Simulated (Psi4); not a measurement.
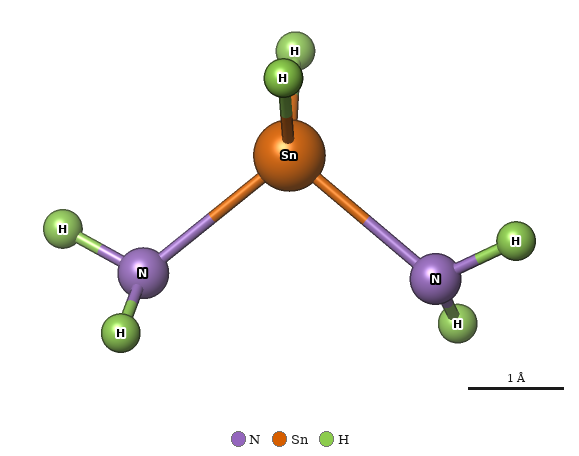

The input geometry (ball-and-stick view, seen on its broad side). Sticks mark near contacts. Bond lengths as drawn: H–N 1.01 Å, H–Sn 1.71 Å and N–Sn 2.02 Å.

**Run report: SnN2H6, single-point calculation**

The run: single-point calculation of SnN2H6, SMILES [NH2][SnH2][NH2]. Method and program: CCSD(T)/def2-TZVPP, RHF, core potentials def2 (Psi4 1.11).

The geometry was optimised with PBE0/def2-TZVP.

## The input (job.inp)
```
memory 4.4 GB

molecule {
  N     -1.493679     0.362436     0.027366
  Sn     0.514527     0.554900    -0.094734
  N      1.140961    -1.208517     0.669022
  H     -2.015177     1.073230    -0.468167
  H     -1.843286     0.318885     0.975591
  H      1.233482     1.752056     0.899858
  H      0.835358     0.829400    -1.756335
  H      0.889270    -2.009384     0.104608
  H      2.133399    -1.255922     0.857814
  symmetry c1
}

set basis def2-TZVPP
set reference rhf
set scf_type df
set num_frozen_docc 6
set cc_type df

energy('ccsd(t)')
```

Run on 2 threads of Intel Xeon (Granite Rapids), 64 GiB of memory available, shared host.

Launched with:
```bash
psi4 job.inp job.out -n 2
```

## What the program printed
```
Psi4 1.11 release

    For method 'CCSD(T)', SCF Algorithm Type (re)set to DISK_DF.

   => Loading Basis Set <=

    Name: DEF2-TZVPP
    Role: ORBITAL
    Keyword: BASIS

    !!!  WARNING: ECP capability is in beta. Please check occupations closely.  !!!

         ---------------------------------------------------------
                                   SCF
                              RHF Reference
                        2 Threads,   4196 MiB Core
         ---------------------------------------------------------

  ==> Geometry <==

    Molecular point group: c1
    Full point group: C1

    Geometry (in Angstrom), charge = 0, multiplicity = 1:

       Center              X                  Y                   Z               Mass
    ------------   -----------------  -----------------  -----------------  -----------------
         N           -1.870388853635     0.002592564376     0.033790422143    14.003074004430
         SN           0.137817146365     0.195056564376    -0.088309577857   119.902201630000
         N            0.764251146365    -1.568360435624     0.675446422143    14.003074004430
         H           -2.391886853635     0.713386564376    -0.461742577857     1.007825032230
         H           -2.219995853635    -0.040958435624     0.982015422143     1.007825032230
         H            0.856772146365     1.392212564376     0.906282422143     1.007825032230
         H            0.458648146365     0.469556564376    -1.749910577857     1.007825032230
         H            0.512560146365    -2.369227435624     0.111032422143     1.007825032230
         H            1.756689146365    -1.615765435624     0.864238422143     1.007825032230

  Running in c1 symmetry.

  Rotational constants: A =      0.32958  B =      0.18325  C =      0.12747 [cm^-1]
  Rotational constants: A =   9880.44556  B =   5493.56235  C =   3821.58721 [MHz]
  Nuclear repulsion =  146.422692690066270

  Charge       = 0
  Multiplicity = 1
  Electrons    = 42
  Nalpha       = 21
  Nbeta        = 21

  ==> Algorithm <==

  SCF Algorithm Type is DISK_DF.
  DIIS enabled.
  MOM disabled.
  Fractional occupation disabled.
  Guess Type is SAD.
  Energy threshold   = 1.00e-08
  Density threshold  = 1.00e-08
  Integral threshold = 1.00e-12

  ==> Primary Basis <==

  Basis Set: DEF2-TZVPP
    Blend: DEF2-TZVPP
    Number of shells: 74
    Number of basis functions: 196
    Number of Cartesian functions: 221
    Spherical Harmonics?: true
    Max angular momentum: 3

  Core potential: DEF2-TZVPP
    Number of shells: 4
    Number of ECP primitives: 18
    Number of ECP core electrons: 28
    Max angular momentum: 3

   => Loading Basis Set <=

    Name: (DEF2-TZVPP AUX)
    Role: JKFIT
    Keyword: DF_BASIS_SCF

  ==> Integral Setup <==

  ==> DiskDFJK: Density-Fitted J/K Matrices <==

    J tasked:                  Yes
    K tasked:                  Yes
    wK tasked:                  No
    Integrals threads:           2
    Memory [MiB]:             3147
    Algorithm:                Core
    Integral Cache:           SAVE
    Schwarz Cutoff:          1E-12
    Fitting Condition:       1E-10

   => Auxiliary Basis Set <=

  Basis Set: (DEF2-TZVPP AUX)
    Blend: DEF2-UNIVERSAL-JKFIT
    Number of shells: 132
    Number of basis functions: 480
    Number of Cartesian functions: 615
    Spherical Harmonics?: true
    Max angular momentum: 5

  Minimum eigenvalue in the overlap matrix is 9.6333154914E-04.
  Reciprocal condition number of the overlap matrix is 1.4830513326E-04.
    Using symmetric orthogonalization.

  ==> Pre-Iterations <==

  SCF Guess: Superposition of Atomic Densities via on-the-fly atomic UHF (no occupation information).

 WARNING: Atomic UHF is not converging! Try casting from a smaller basis or call Rob at CCMST.
   -------------------------
    Irrep   Nso     Nmo
   -------------------------
     A        196     196
   -------------------------
    Total     196     196
   -------------------------

  ==> Iterations <==

                           Total Energy        Delta E     RMS |[F,P]|

   @DF-RHF iter SAD:  -323.50845382604382   -3.23508e+02   0.00000e+00
   @DF-RHF iter   1:  -325.49943268085968   -1.99098e+00   4.13257e-03 DIIS/ADIIS
   @DF-RHF iter   2:  -325.67945766596222   -1.80025e-01   2.63617e-03 DIIS/ADIIS
   @DF-RHF iter   3:  -325.78578126560313   -1.06324e-01   2.46447e-04 DIIS/ADIIS
   @DF-RHF iter   4:  -325.78726020314662   -1.47894e-03   9.34076e-05 DIIS
   @DF-RHF iter   5:  -325.78748225462039   -2.22051e-04   1.90312e-05 DIIS
   @DF-RHF iter   6:  -325.78749864948156   -1.63949e-05   6.00240e-06 DIIS
   @DF-RHF iter   7:  -325.78750070837970   -2.05890e-06   1.83280e-06 DIIS
   @DF-RHF iter   8:  -325.78750096028108   -2.51901e-07   6.14357e-07 DIIS
   @DF-RHF iter   9:  -325.78750098500723   -2.47261e-08   1.63229e-07 DIIS
   @DF-RHF iter  10:  -325.78750098652250   -1.51528e-09   6.45066e-08 DIIS
   @DF-RHF iter  11:  -325.78750098664318   -1.20679e-10   1.84160e-08 DIIS
   @DF-RHF iter  12:  -325.78750098666148   -1.83036e-11   4.78534e-09 DIIS
  Energy and wave function converged.

  ==> Post-Iterations <==

    Orbital Energies [Eh]
    ---------------------

    Doubly Occupied:

       1A    -15.529555     2A    -15.529547     3A     -5.857066
       4A     -4.047949     5A     -4.047084     6A     -4.046944
       7A     -1.327270     8A     -1.321740     9A     -1.318237
      10A     -1.312966    11A     -1.311000    12A     -1.106586
      13A     -1.087197    14A     -0.662943    15A     -0.630543
      16A     -0.628813    17A     -0.499488    18A     -0.498902
      19A     -0.450684    20A     -0.395130    21A     -0.387031

    Virtual:

      22A      0.084845    23A      0.104532    24A      0.137783
      25A      0.141565    26A      0.161440    27A      0.200228
      28A      0.220790    29A      0.223798    30A      0.235190
      31A      0.276876    32A      0.280019    33A      0.328290
      34A      0.344517    35A      0.379740    36A      0.390950
      37A      0.433172    38A      0.444987    39A      0.462096
      40A      0.508662    41A      0.542921    42A      0.575656
      43A      0.597525    44A      0.623726    45A      0.628088
      46A      0.655800    47A      0.673606    48A      0.676117
      49A      0.694744    50A      0.722343    51A      0.734352
      52A      0.739942    53A      0.764165    54A      0.790896
      55A      0.808718    56A      0.865678    57A      0.894437
      58A      0.911754    59A      1.002523    60A      1.026008
      61A      1.080146    62A      1.129818    63A      1.135459
      64A      1.146157    65A      1.148780    66A      1.160210
      67A      1.194002    68A      1.201951    69A      1.217150
      70A      1.220058    71A      1.251091    72A      1.257278
      73A      1.281618    74A      1.303758    75A      1.314487
      76A      1.334599    77A      1.354784    78A      1.392032
      79A      1.424970    80A      1.451283    81A      1.457385
      82A      1.482171    83A      1.526217    84A      1.692029
      85A      1.734721    86A      1.753100    87A      1.788491
      88A      1.804528    89A      1.814545    90A      1.872350
      91A      1.878672    92A      1.914800    93A      1.966294
      94A      1.983202    95A      2.042969    96A      2.416930
      97A      2.485097    98A      2.518659    99A      2.520836
     100A      2.552622   101A      2.566763   102A      2.588595
     103A      2.721248   104A      2.724260   105A      2.747122
     106A      2.757659   107A      2.780606   108A      2.822578
     109A      2.877252   110A      2.890379   111A      3.018722
     112A      3.071047   113A      3.178073   114A      3.204335
     115A      3.318659   116A      3.331422   117A      3.443076
     118A      3.487054   119A      3.493984   120A      3.520181
     121A      3.536710   122A      3.550546   123A      3.552158
     124A      3.573235   125A      3.576169   126A      3.631569
     127A      3.664894   128A      3.668058   129A      3.708599
     130A      3.709379   131A      3.751004   132A      3.782406
     133A      3.799123   134A      3.820270   135A      3.900798
     136A      3.930004   137A      3.936817   138A      3.982156
     139A      4.014306   140A      4.065442   141A      4.119376
     142A      4.151797   143A      4.159069   144A      4.176117
     145A      4.182072   146A      4.205805   147A      4.210467
     148A      4.218545   149A      4.238801   150A      4.251341
     151A      4.304195   152A      4.321528   153A      4.335442
     154A      4.382513   155A      4.390177   156A      4.472476
     157A      4.539806   158A      4.602930   159A      4.608805
     160A      4.762742   161A      4.773867   162A      4.822838
     163A      4.854060   164A      4.912701   165A      4.946307
     166A      4.999223   167A      5.028038   168A      5.193361
     169A      5.240922   170A      5.241373   171A      5.255319
     172A      5.434883   173A      5.444338   174A      5.831552
     175A      5.837165   176A      5.891932   177A      5.896023
     178A      5.911141   179A      5.929837   180A      6.105544
     181A      6.107405   182A      6.130693   183A      6.131569
     184A      6.373475   185A      6.426410   186A      6.862033
     187A      6.890329   188A      6.908438   189A      6.918467
     190A     33.631586   191A     33.644976   192A     37.473273
     193A     37.741373   194A     37.794517   195A     37.812881
     196A    114.258989

    Final Occupation by Irrep:
              A
    DOCC [    21 ]
    NA   [    21 ]
    NB   [    21 ]

  @DF-RHF Final Energy:  -325.78750098666148

   => Energetics <=

    Nuclear Repulsion Energy =            146.4226926900662704
    One-Electron Energy =                -820.4270386286359553
    Two-Electron Energy =                 348.2168449519082287
    Total Energy =                       -325.7875009866614846

Computation Completed

Properties will be evaluated at   0.000000,   0.000000,   0.000000 [a0]

Properties computed using the SCF density matrix

 Multipole Moments:

 ------------------------------------------------------------------------------------
     Multipole            Electronic (a.u.)      Nuclear  (a.u.)        Total (a.u.)
 ------------------------------------------------------------------------------------

 L = 1.  Multiply by 2.5417464519 to convert [e a0] to [Debye]
 Dipole X            :         11.1037213          -10.8436262            0.2600951
 Dipole Y            :         15.7147335          -15.3444369            0.3702967
 Dipole Z            :         -7.1120480            6.9424054           -0.1696426
 Magnitude           :                                                    0.4832677

 ------------------------------------------------------------------------------------

	total time  =          2 seconds =       0.03 minutes
  Constructing Basis Sets for FNOCC...

   => Loading Basis Set <=

    Name: (DEF2-TZVPP AUX)
    Role: JKFIT
    Keyword: DF_BASIS_SCF

   => Loading Basis Set <=

    Name: (DEF2-TZVPP AUX)
    Role: RIFIT
    Keyword: DF_BASIS_CC

        *******************************************************
        *                                                     *
        *                       DF-CCSD                       *
        *                 Density-fitted CCSD                 *
        *                                                     *
        *                                                     *
        *******************************************************

  ==> 3-index integrals <==

 => Primary Basis Set <=

  Basis Set: DEF2-TZVPP
    Blend: DEF2-TZVPP
    Number of shells: 74
    Number of basis functions: 196
    Number of Cartesian functions: 221
    Spherical Harmonics?: true
    Max angular momentum: 3

  Core potential: DEF2-TZVPP
    Number of shells: 4
    Number of ECP primitives: 18
    Number of ECP core electrons: 28
    Max angular momentum: 3

 => Auxiliary Basis Set <=

  Basis Set: (DEF2-TZVPP AUX)
    Blend: DEF2-TZVPP-RI
    Number of shells: 142
    Number of basis functions: 516
    Number of Cartesian functions: 664
    Spherical Harmonics?: true
    Max angular momentum: 5

  DFTensor Memory: Qso construction needs 0.297 GiB; user supplied 3.893 GiB.
    Number of auxiliary functions:         516

  ==> Memory <==

        Total memory available:              4.098 [GiB]
        CCSD memory requirements:            0.435 [GiB]
            3-index integrals:               0.129 [GiB]
            CCSD intermediates:              0.306 [GiB]
        (T) algorithm:                       0.107 [GiB] (low-memory)

  ==> Input parameters <==

        Freeze core orbitals?                 yes
        Use frozen natural orbitals?           no
        r_convergence:                  1.000e-07
        e_convergence:                  1.000e-06
        Number of DIIS vectors:                 8
        Number of frozen core orbitals:         6
        Number of active occupied orbitals:    15
        Number of active virtual orbitals:    175
        Number of frozen virtual orbitals:      0

  Begin singles and doubles coupled cluster iterations

   Iter  DIIS          Energy       d(Energy)          |d(T)|     time
      0   0 1   -0.7750604530   -0.7750604530    0.4017953712        0
      1   1 1   -0.7717225333    0.0033379196    0.0764608824        9
      2   2 1   -0.7902701099   -0.0185475766    0.0261342527        8
      3   3 1   -0.7938223849   -0.0035522750    0.0113592395        7
      4   4 1   -0.7934750464    0.0003473385    0.0029136519        7
      5   5 1   -0.7935240748   -0.0000490284    0.0013562571        8
      6   6 1   -0.7935497023   -0.0000256274    0.0004211468        7
      7   7 1   -0.7935403656    0.0000093367    0.0001949783        7
      8   8 1   -0.7935381424    0.0000022232    0.0000707803        8
      9   8 2   -0.7935403409   -0.0000021986    0.0000256222        9
     10   8 3   -0.7935385732    0.0000017677    0.0000110913        7
     11   8 4   -0.7935389926   -0.0000004194    0.0000041441        9
     12   8 5   -0.7935389046    0.0000000880    0.0000015830        8
     13   8 6   -0.7935388970    0.0000000076    0.0000006453        7
     14   8 7   -0.7935389138   -0.0000000168    0.0000002298        9
     15   8 8   -0.7935389130    0.0000000008    0.0000001085        8
     16   8 1   -0.7935389124    0.0000000006    0.0000000362        7

  CCSD iterations converged!

        T1 diagnostic:                        0.012292896196
        D1 diagnostic:                        0.035625199546

        OS MP2 correlation energy:           -0.563907921190
        SS MP2 correlation energy:           -0.211152531763
        MP2 correlation energy:              -0.775060452953
      * MP2 total energy:                  -326.562561439614

        OS CCSD correlation energy:          -0.601278360218
        SS CCSD correlation energy:          -0.192260552222
        CCSD correlation energy:             -0.793538912441
      * CCSD total energy:                 -326.581039899102

  Total time for CCSD iterations:     349.45 s (user)
                                       12.60 s (system)
                                         126 s (total)

  Time per iteration:                  21.84 s (user)
                                        0.79 s (system)
                                        7.88 s (total)

	total time  =        128 seconds =       2.13 minutes

        *******************************************************
        *                                                     *
        *                      CCSD(T)                        *
        *                                                     *
        *******************************************************

        Using low-memory algorithm.

        num_threads:                      2
        available memory:        4196.17 mb
        memory requirements:      109.93 mb

        Number of abc combinations: 908600

        Computing (T) correction...

        % complete  total time
              10.0        10 s
              20.0        21 s
              30.0        32 s
              40.0        44 s
              50.0        56 s
              60.0        67 s
              70.0        77 s
              80.0        89 s
              90.0        99 s

        (T) energy                            -0.027029425716

        CCSD(T) correlation energy            -0.820568338157
      * CCSD(T) total energy                -326.608069324818

	total time  =        110 seconds =       1.83 minutes

	total time  =        110 seconds =       1.83 minutes

    Psi4 run time: 0:04:01.14
```

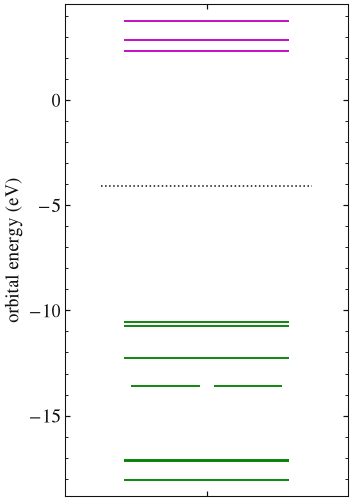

Orbital energies near the frontier (SCF reference); the dotted line parts filled from empty levels, and levels within 0.02 eV of each other stand side by side. Highest filled −10.53 eV, lowest empty 2.31 eV, 12.84 eV apart.

## Summary

- outcome: converged
- total energy: −326.608069 hartree
- SCF energy: −325.787501 hartree
- MP2 energy: −326.562561 hartree
- CCSD energy: −326.581040 hartree
- correlation energy: −0.820568 hartree
- (T) correction: −0.027029 hartree
- basis functions: 196
- T1 diagnostic: 0.012
- HOMO of the SCF reference: −10.53 eV
- LUMO of the SCF reference: 2.31 eV
- wall time: 4 min (CPU time 14 min)
- peak memory: 0.63 GiB
